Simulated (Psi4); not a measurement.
# U-wB97X/STO-3G (density fitting) run of KNH2 (SMILES [NH2][K])

What is the electrostatic solvation energy at fixed shape (ddCOSMO, ethanol) of KNH2 at U-wB97X/STO-3G (density fitting)? 

Program for the calculation: Psi4 1.11.

3 further runs of the same task are left out: 2 that didn't finish, 1 set aside as unsound or not needed.

**1. Starting point**

KNH2: 4 atoms, total charge 0, spin state singlet. As SMILES, `[NH2][K]`. The shape is that of a PBE0-D4/def2-TZVP optimisation.

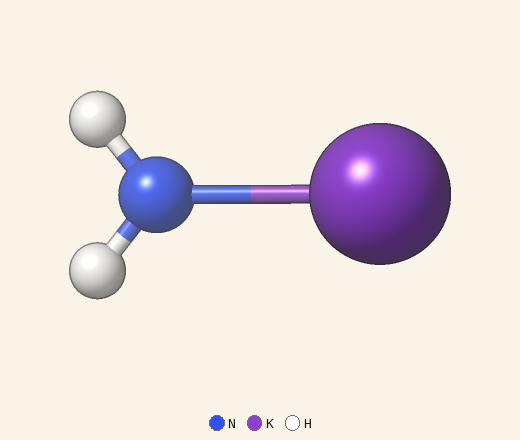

Viewed from a chosen angle; nitrogen blue, potassium purple, hydrogen white.

**2. The energy at U-wB97X/STO-3G (density fitting)**

calc.py

```python
import psi4

psi4.set_memory('1600 MB')
psi4.set_num_threads(1)
psi4.core.set_output_file('h2kn.out', False)

m = psi4.geometry("""
0 1
N     -0.41366105     0.06708528    -0.28931707
K      3.33026435    -0.74530798     2.09211579
H     -2.17072840    -0.67595503    -0.04478651
H     -0.64118407     1.24041623    -1.79637365
units au
symmetry c1
""")

options = {'reference': 'uks'}
psi4.set_options(options)

e_tot, wfn = psi4.energy('wb97x/STO-3G', return_wfn=True)
print(f'total energy {e_tot:.8f} hartree = {e_tot * 27.211386:.5f} eV')
for k, v in sorted(psi4.core.scalar_variables().items()):
    print(f'{k:45s} {v:18.10f}')
```

Run with:

```sh
python calc.py
```

h2kn.out:

```text
[...]
  Running in c1 symmetry.
[...]
  Nuclear repulsion =   43.533290813880335
[...]
  Multiplicity = 1
[...]
  Nalpha       = 14
  Nbeta        = 14
[...]
    Number of basis functions: 20
[...]
   @DF-UKS iter   1:  -648.80172840249020   -8.42291e-01   1.82456e-02 DIIS/ADIIS
[...]
   @DF-UKS iter  10:  -648.92351708586307   -9.15179e-10   3.02238e-07 DIIS
[...]
   @S^2 Observed:                3.197442311E-14
[...]
    Orbital Energies [Eh]
    ---------------------
    Alpha Occupied:
       1A   -128.162950     2A    -13.928889     3A    -12.906565
       4A    -10.385350     5A    -10.384453     6A    -10.383247
       7A     -1.430383     8A     -0.795064     9A     -0.793074
      10A     -0.789019    11A     -0.718225    12A     -0.358370
      13A     -0.189216    14A     -0.066860
    Alpha Virtual:
      15A      0.144355    16A      0.303926    17A      0.312101
      18A      0.439450    19A      0.712145    20A      0.724976
    Beta Occupied:
[...]
  @DF-UKS Final Energy:  -648.92351708586307
   => Energetics <=
    Nuclear Repulsion Energy =             43.5332908138803347
    One-Electron Energy =                -981.1734010124183669
    Two-Electron Energy =                 319.8737696547602809
    DFT Exchange-Correlation Energy =     -31.1571765420852245
    Empirical Dispersion Energy =           0.0000000000000000
    VV10 Nonlocal Energy =                  0.0000000000000000
    Total Energy =                       -648.9235170858630681
[...]
 Multipole Moments:
 ------------------------------------------------------------------------------------
     Multipole            Electronic (a.u.)      Nuclear  (a.u.)        Total (a.u.)
 ------------------------------------------------------------------------------------
 L = 1.  Multiply by 2.5417464519 to convert [e a0] to [Debye]
 Dipole X            :          6.0167580           -4.1199323            1.8968257
 Dipole Y            :         -1.3054582            0.8938149           -0.4116433
 Dipole Z            :          3.8273121           -2.6206855            1.2066267
 Magnitude           :                                                    2.2854641
[...]
```

On the terminal:

```text
total energy -648.92351709 hartree = -17658.10831 eV
CURRENT ENERGY                                   -648.9235170859
CURRENT REFERENCE ENERGY                         -648.9235170859
DD SOLVATION ENERGY                                 0.0000000000
DFT FUNCTIONAL TOTAL ENERGY                      -648.9235170859
DFT TOTAL ENERGY                                 -648.9235170859
DFT VV10 ENERGY                                     0.0000000000
DFT XC ENERGY                                     -31.1571765421
GRID ELECTRONS ALPHA                               13.9999966763
GRID ELECTRONS BETA                                13.9999966763
GRID ELECTRONS TOTAL                               27.9999933526
NUCLEAR REPULSION ENERGY                           43.5332908139
ONE-ELECTRON ENERGY                              -981.1734010124
PCM POLARIZATION ENERGY                             0.0000000000
PE ENERGY                                           0.0000000000
SCF ITERATION ENERGY                             -648.9235170859
SCF ITERATIONS                                     10.0000000000
SCF TOTAL ENERGY                                 -648.9235170859
TWO-ELECTRON ENERGY                               319.8737696548
XC GRID RADIAL POINTS                              75.0000000000
XC GRID SPHERICAL POINTS                          302.0000000000
XC GRID TOTAL POINTS                            83975.0000000000
```

Run time: 2.4 s. Hardware: 1 thread of Intel Xeon 6975P-C (Granite Rapids), shared host; peak memory 0.25 GiB.

**3. The energy at U-wB97X/STO-3G (density fitting, ddCOSMO ethanol)**

calc.inp

```
memory 1600 mb

molecule system {
  0 1
  N
  K 1 2.387063
  H 1 1.017781 2 128.42798
  H 1 1.01785 3 103.13335 2 179.98887
  units angstrom
  symmetry c1
}

set reference uks
set ddx true
set ddx_model cosmo
set ddx_solvent ethanol
set ddx_radii_set bondi

e_tot, wfn = energy('wb97x/STO-3G', return_wfn=True)
```

Run with:

```sh
psi4 -i calc.inp -o calc.out -n 1
```

calc.out:

```text
[...]
  Running in c1 symmetry.
[...]
  Nuclear repulsion =   43.533298357389967
[...]
  Multiplicity = 1
[...]
  Nalpha       = 14
  Nbeta        = 14
[...]
    Number of basis functions: 20
[...]
   @DF-UKS iter   1:  -648.82542950313814   -8.65982e-01   1.80780e-02 ADIIS/DIIS
[...]
   @DF-UKS iter   7:  -648.93625732034343   -1.80301e-07   7.73070e-07 DIIS
[...]
   @S^2 Observed:                5.329070518E-15
[...]
    Orbital Energies [Eh]
    ---------------------
    Alpha Occupied:
       1A   -128.164597     2A    -13.940493     3A    -12.908194
       4A    -10.387046     5A    -10.386342     6A    -10.384744
       7A     -1.431941     8A     -0.797034     9A     -0.795539
      10A     -0.794152    11A     -0.742326    12A     -0.384785
      13A     -0.207654    14A     -0.090246
    Alpha Virtual:
      15A      0.155258    16A      0.308095    17A      0.314916
      18A      0.432382    19A      0.686507    20A      0.700870
    Beta Occupied:
[...]
  @DF-UKS Final Energy:  -648.93625732034343
   => Energetics <=
    Nuclear Repulsion Energy =             43.5332983573899668
    One-Electron Energy =                -981.2799962174813118
    Two-Electron Energy =                 320.0031589093731554
    DFT Exchange-Correlation Energy =     -31.1785725172197772
    Empirical Dispersion Energy =           0.0000000000000000
    VV10 Nonlocal Energy =                  0.0000000000000000
    DD Solvation Energy =                 -0.0141458524055077
    Total Energy =                       -648.9362573203434295
[...]
 Multipole Moments:
 ------------------------------------------------------------------------------------
     Multipole            Electronic (a.u.)      Nuclear  (a.u.)        Total (a.u.)
 ------------------------------------------------------------------------------------
 L = 1.  Multiply by 2.5417464519 to convert [e a0] to [Debye]
 Dipole X            :          0.0001482           -0.0001771           -0.0000289
 Dipole Y            :          0.0000387            0.0000589            0.0000975
 Dipole Z            :          7.5568309           -4.9639431            2.5928878
 Magnitude           :                                                    2.5928879
[...]
```

Wall time 2.3 s (1 thread of Intel Xeon 6975P-C (Granite Rapids), shared host); peak memory 0.26 GiB.

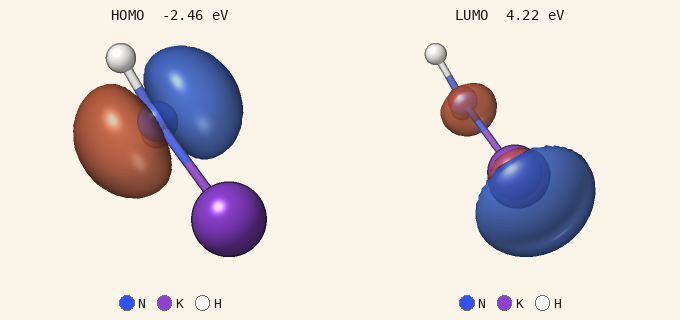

Frontier orbitals of this run (spin up), surfaces at ±0.2 Å^-3/2.

**4. Outcome**

At U-wB97X/STO-3G (density fitting):

```
                                        quantity          value
                         gas phase: total energy  -648.92352 Eh
                        gas phase: dipole moment         5.81 D
                          gas phase: HOMO energy       -1.82 eV
                          gas phase: LUMO energy        3.93 eV
                        gas phase: HOMO–LUMO gap        5.75 eV
                  ddCOSMO, ethanol: total energy  -648.93626 Eh
                 ddCOSMO, ethanol: dipole moment         6.59 D
                   ddCOSMO, ethanol: HOMO energy       -2.46 eV
                   ddCOSMO, ethanol: LUMO energy        4.22 eV
                 ddCOSMO, ethanol: HOMO–LUMO gap        6.68 eV
    ddCOSMO, ethanol: solvent term in the energy   -37.1 kJ/mol
energy change from gas to solvent at fixed shape      -0.347 eV
```

What this shows: The solvent model (ddCOSMO, ethanol) lowers the energy by 0.35 eV (−8.0 kcal/mol) at the same shape. It holds the electrostatic part alone, without cavity or dispersion terms.
